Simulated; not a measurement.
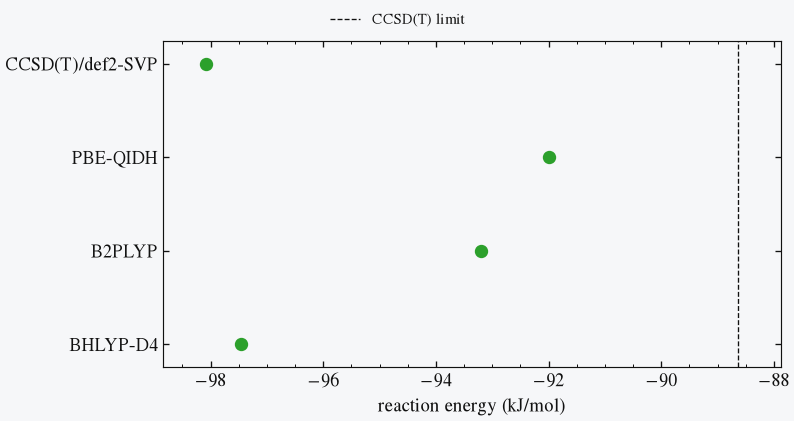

Electronic reaction energy of C₂H₇BO₂ (COB(C)O) + NH₃ (N) → CH₆BNO₂ (COB(N)O) + CH₄ (C) (SMILES in brackets) at several levels (functionals in def2-TZVPP unless a basis is named), isolated molecules at PBE0-D4 triple-zeta geometries, minima by their frequencies, no zero-point or thermal terms. The line is frozen-core CCSD(T) at the basis limit (MP2 extrapolated from triple and quadruple zeta, plus CCSD(T) less MP2 in a smaller set). PBE-QIDH and B2PLYP hold a correlation term that converges slowly with the basis, so part of the distance to the limit is basis error. No dispersion term is added to PBE-QIDH and B2PLYP. The distance of CCSD(T)/def2-SVP to the limit includes basis error.

Which level comes closest to the line (CCSD(T) limit), and which misses most?

Closest PBE-QIDH (−92.0 kJ/mol), against −88.6 kJ/mol; farthest CCSD(T)/def2-SVP (−98.1 kJ/mol).

Give the values.

```tsv
level	kJ/mol	less CCSD(T) limit
CCSD(T)/def2-SVP	−98.1	−9.4
PBE-QIDH	−92.0	−3.4
B2PLYP	−93.2	−4.6
BHLYP-D4	−97.5	−8.8
CCSD(T) limit	−88.6	0.0
```

Known limits of this run: one conformer of each flexible molecule.
